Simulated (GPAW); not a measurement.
# Bands of AsP along high-symmetry lines with and without spin–orbit coupling

A single layer of AsP with a hexagonal cell, 1.3 Å from its lowest to its highest nuclei, a = 3.460 Å in the plane. Bands by PBE in GPAW; spin–orbit coupling was added to the finished states, not iterated to self-consistency. Each panel has its zero at its own valence-band top.

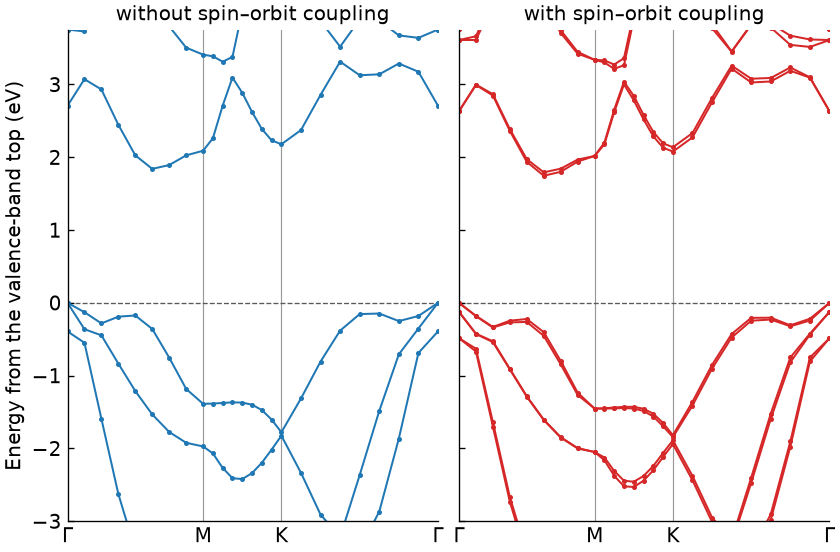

With spin–orbit coupling the gap on this path goes from 1.84 to 1.75 eV. The valence-band top, at Γ, is twofold degenerate without the coupling and splits by 0.12 eV with it.

Values given without a source come from calculations.

Measured cost of this study's runs, whether or not they are used above (GPAW, PBE, AsP, 2 atoms, cutoff 450 eV), all on 4 MPI ranks of Arm Neoverse V1, shared host:

| run | k-mesh | wall time |
| --- | --- | --- |
| SCF | 12×12×1 | 6.1 s |
| bands | – | 6.9 s |

Each time is that of one step. Some steps read the files of earlier runs, which need not all be listed here.
